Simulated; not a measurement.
# Single-point calculation of C₄H₈O₂ (charge +1)

- system: C₄H₈O₂ (1,3-dioxane), charge +1, multiplicity 2
- method: HF/STO-3G, UHF

The geometry was optimised with HF/STO-3G.

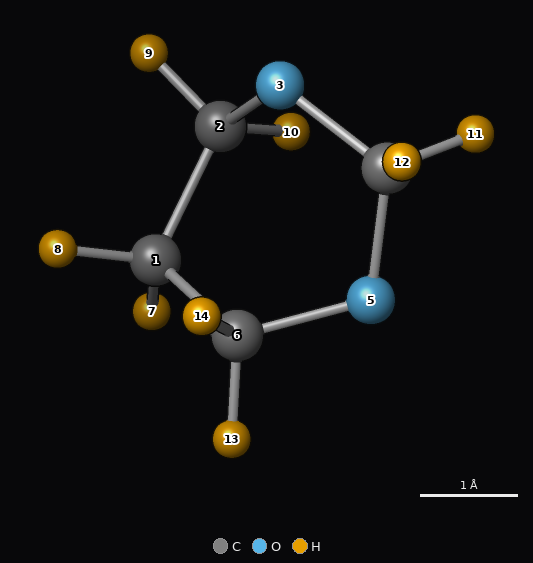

Fig. 1: The input geometry (ball-and-stick view, seen at a tilt; atoms are numbered from 1 in the order of the input).

## Input file
```yaml
basis:
  gaussian: {orbitals: STO-3G}
crystal:
  periodic: [false, false, false]
  atoms:
    - {symbol: C, position_ang: [0.061104, 1.242744, 0.320689]}
    - {symbol: C, position_ang: [-0.662557, 0.647099, -0.918502]}
    - {symbol: O, position_ang: [0.038982, -0.520231, -1.381052]}
    - {symbol: C, position_ang: [-0.077086, -1.567766, -0.404560]}
    - {symbol: O, position_ang: [-0.119434, -1.116229, 0.958768]}
    - {symbol: C, position_ang: [0.697289, 0.059175, 1.100755]}
    - {symbol: H, position_ang: [-0.652054, 1.775978, 0.943532]}
    - {symbol: H, position_ang: [0.834864, 1.942240, 0.015952]}
    - {symbol: H, position_ang: [-0.671803, 1.359314, -1.747048]}
    - {symbol: H, position_ang: [-1.701438, 0.405985, -0.667064]}
    - {symbol: H, position_ang: [-1.001846, -2.148047, -0.561279]}
    - {symbol: H, position_ang: [0.786378, -2.233876, -0.569473]}
    - {symbol: H, position_ang: [0.752339, 0.278583, 2.169706]}
    - {symbol: H, position_ang: [1.715261, -0.124981, 0.739576]}
magnetization: {spin_polarized: true, initial_magnetization: 1}
total_charge: 1
hamiltonian: {xc: hf}
```

Command:
```bash
dft run in.yaml --threads 1 --pin off --max-ram 3480MiB --events-out events.jsonl --progress --plain --runs-dir runs
```

## The program's output
```
Functional definition: HF
  name "HF"
  exchange = exact_x
  correlation = 0
554 factors; integrals over basis functions are off by at most 4.1e-5 eV
mean field evaluation 1: about -8205.9530 eV, gradient 2.1e1 eV
mean field evaluation 2: about -8206.3846 eV, gradient 2.1e1 eV
mean field evaluation 4: about -8209.7662 eV, gradient 2.3e0 eV
mean field evaluation 8: about -8210.0452 eV, gradient 5.2e-1 eV
mean field evaluation 16: about -8210.0892 eV, gradient 4.9e-2 eV
mean field evaluation 32: about -8210.3390 eV, gradient 1.6e0 eV
mean field -8211.05794325 eV, -301.7508137593 hartree, gradient 1.5e-5 eV, S^2 0.759729; 2 other end points of the search recorded, 0 dependent functions left out
reference -8211.05794325 eV, -301.7508137593 hartree; 24, 23 occupied and 14, 15 virtual orbitals, 554 factors
Total energy: -8211.05794325 eV, -301.7508137593 hartree
```

## Summary

| quantity | value |
| --- | --- |
| outcome | converged |
| total energy | −301.750814 hartree |
| basis functions | 38 |
| ⟨S²⟩ | 0.760 |
| SCF solution under orbital rotations | stable |
| hardware | 1 thread of Arm Neoverse V2, 24 GiB of memory available, shared host |
| wall time | 0.86 s |
| peak memory | 0.093 GiB |
